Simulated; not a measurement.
# Run report: Be, atomic calculation

System: a free Be atom in the configuration [He] 2s2.
Method: non-relativistic Kohn-Sham, LDA (Slater exchange, Perdew-Wang correlation), spin-polarised, spherical densities, point nucleus (the in-house radial solver).

### Input file
```
Z 4
configuration [He] 2s2
relativity non-relativistic
functional lda,pw
spin polarised
nucleus point
```

Energies in input and log are in hartree, lengths in bohr.

### The program's output
```
1s      1   1.0000          -3.85608882
2s      1   1.0000          -0.20577083
1s      2   1.0000          -3.85608882
2s      2   1.0000          -0.20577083
Etot -14.446473477091594
Ekin 14.308786825293893
Encl -33.356098551991025
Eh 7.114868820604489
Exc -2.5140305709989517
err 1.093143393632955e-10
it 13
```

### Orbitals

| orbital | occupation | energy (eV) | ⟨r⟩ (bohr) | outer maximum (bohr) |
| --- | --- | --- | --- | --- |
| 1s up | 1 | −104.930 | 0.4251 | 0.269 |
| 1s down | 1 | −104.930 | 0.4251 | 0.269 |
| 2s up | 1 | −5.599 | 2.620 | 2.04 |
| 2s down | 1 | −5.599 | 2.620 | 2.04 |

### Slater integrals of the outer shells (hartree)

| integral | value |
| --- | --- |
| F0(2s,2s) | 0.3471 |
| F0(2s,1s) | 0.4916 |
| G0(2s,1s) | 0.0312 |
| F0(1s,1s) | 2.2271 |

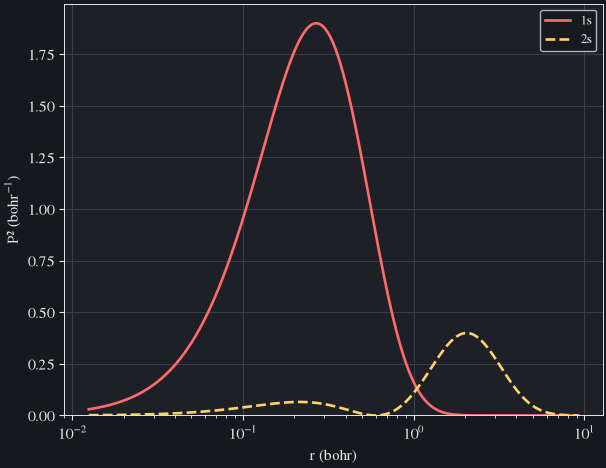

The radial probability densities P² of 2s and 1s. 1s: outer maximum at 0.269 bohr, ⟨r⟩ = 0.425 bohr, 0 nodes, eigenvalue −104.9 eV; 2s: outer maximum at 2.04 bohr, ⟨r⟩ = 2.62 bohr, 1 node, eigenvalue −5.60 eV.

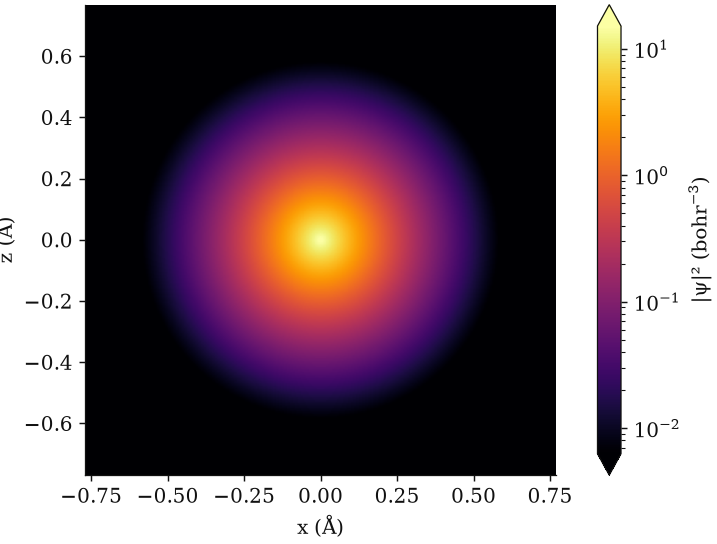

The 1s orbital. In the xz plane through the nucleus, the colour gives |ψ|² on a logarithmic scale. (1 bohr = 0.529 Å.) The radial function comes from the spherical calculation and is multiplied by a real spherical harmonic; the overall sign is chosen so that the largest lobe of P(r) is positive. It has no angular node and no radial node. The maximum of P² lies at 0.269 bohr, ⟨r⟩ = 0.425 bohr, 90 % of the charge lies within 0.767 bohr, and the eigenvalue is −104.9 eV, with 2 electrons in the shell.

### Results in brief

- outcome: converged
- total energy: −14.446473 hartree
- kinetic energy: 14.308787 hartree
- electron–nucleus energy: −33.356099 hartree
- Hartree energy: 7.114869 hartree
- exchange–correlation energy: −2.514031 hartree
- radius at density 0.001 e/bohr³: 4.15 bohr
- SCF iterations: 13
- hardware: 1 CPU thread, shared host

Time and hardware: the run behind this needed 0.13 s on one thread (processor not recorded).
